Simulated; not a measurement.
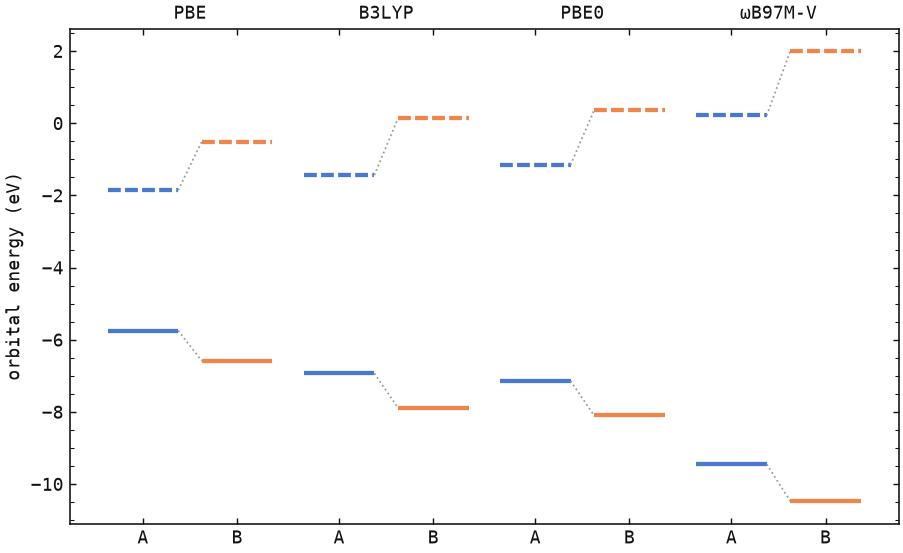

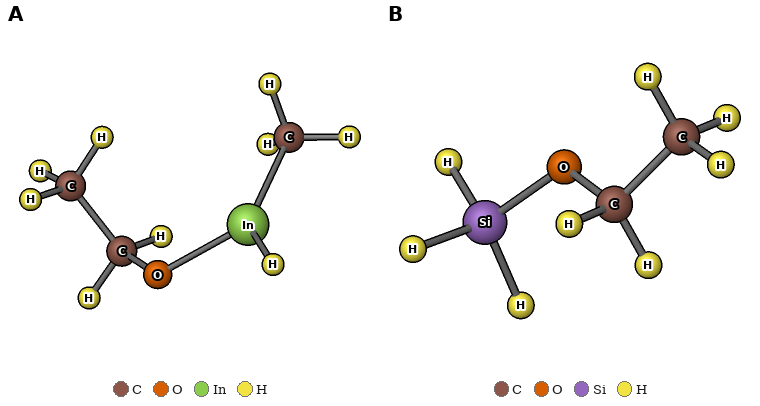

One change: A, C₃H₉InO (SMILES CC[O][InH][CH3]), becomes B, C₂H₈OSi (SMILES CCO[SiH3]). CH₄In (bound through In) on O is replaced by SiH₃. HOMO (solid) and LUMO (dashed) computed in def2-TZVPP at PBE0-D4/def2-TZVP geometries, both minima by their frequencies, gas phase. Empty levels above zero depend strongly on the basis.

### What does the change do to HOMO and LUMO?

PBE: the HOMO falls by 0.84 eV, the LUMO rises by 1.35 eV, and the separation goes from 3.89 to 6.08 eV. B3LYP: the HOMO falls by 0.95 eV, the LUMO rises by 1.57 eV, and the separation goes from 5.50 to 8.02 eV. PBE0: the HOMO falls by 0.96 eV, the LUMO rises by 1.52 eV, and the separation goes from 5.99 to 8.46 eV. ωB97M-V: the HOMO falls by 1.02 eV, the LUMO rises by 1.78 eV, and the separation goes from 9.67 to 12.47 eV.

### Do the functionals agree on the effect?

They agree on the direction for both levels; the HOMO shift lies between −1.02 and −0.84 eV and the LUMO shift between 1.35 and 1.78 eV, while the separations themselves differ by up to 6.4 eV between functionals.

Caveats: core potentials past krypton; spin-orbit coupling is left out, and with In it can shift these values; one conformer of each flexible molecule.
